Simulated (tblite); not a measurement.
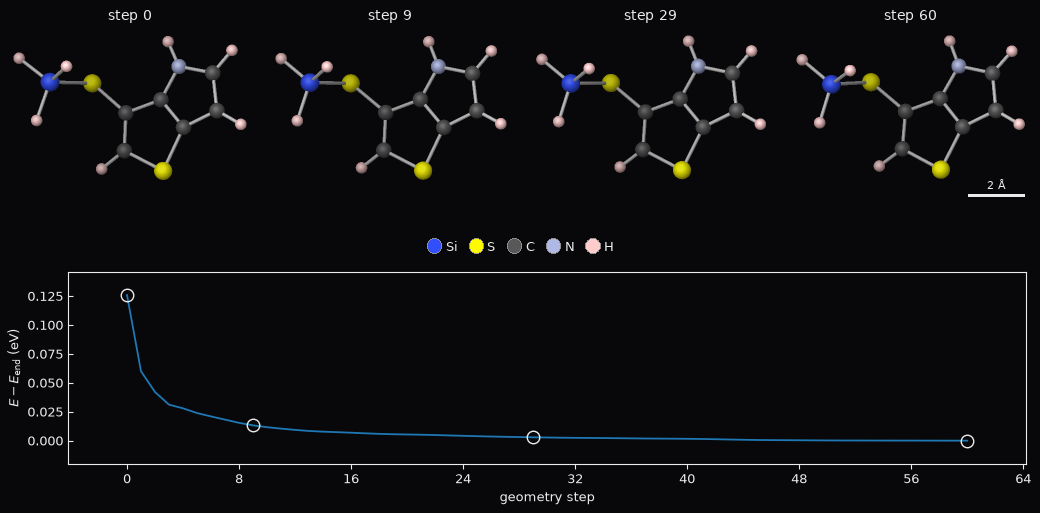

Frames of a relaxation of C6H7NS2Si, marked on the history of the run. Style: ball-and-stick. Shown face on.

Theory: GFN2-xTB geometry optimisation, gas phase in tblite 0.8.0. 

Question: What happens along the run?

Answer: After 60 geometry steps the energy has fallen by 0.126 eV. The atom that moves furthest after the best rigid fit is an H atom (0.20 Å). Largest moves by element: H 0.20 Å, S 0.11 Å, Si 0.10 Å, C 0.10 Å, N 0.03 Å. Near-neighbour distances that change, for instance: C–S 1.736 → 1.772 Å, C–C 1.367 → 1.396 Å, H–Si 1.487 → 1.458 Å, C–H 1.092 → 1.072 Å. Among the angles between lasting bonds that change: S–Si–H 108.5° → 102.4°, Si–S–C 104.0° → 98.5°, H–Si–H 110.1° → 113.4°. From step 0 to 9: an H atom moves most (0.09 Å), energy −0.113 eV. From step 9 to 29: an H atom moves most (0.10 Å), energy −0.010 eV. From step 29 to 60: H atoms move most (0.08 Å), energy −0.003 eV.

```csv
step,"E − E(0), eV"
0,0.0000
1,-0.0659
2,-0.0839
3,-0.0948
4,-0.0980
5,-0.1020
6,-0.1050
7,-0.1077
8,-0.1105
9,-0.1127
10,-0.1143
13,-0.1175
15,-0.1186
18,-0.1200
21,-0.1208
23,-0.1214
26,-0.1223
28,-0.1228
31,-0.1234
34,-0.1237
36,-0.1239
39,-0.1242
42,-0.1247
44,-0.1252
47,-0.1255
49,-0.1257
52,-0.1258
55,-0.1258
57,-0.1259
60,-0.1259
```

The GFN2-xTB geometry optimisation behind this (17 atoms in its input) took 0.52 s on one thread of Intel Xeon 6975P-C, with a peak memory of 0.18 GiB. The host was shared, so the time is rough.
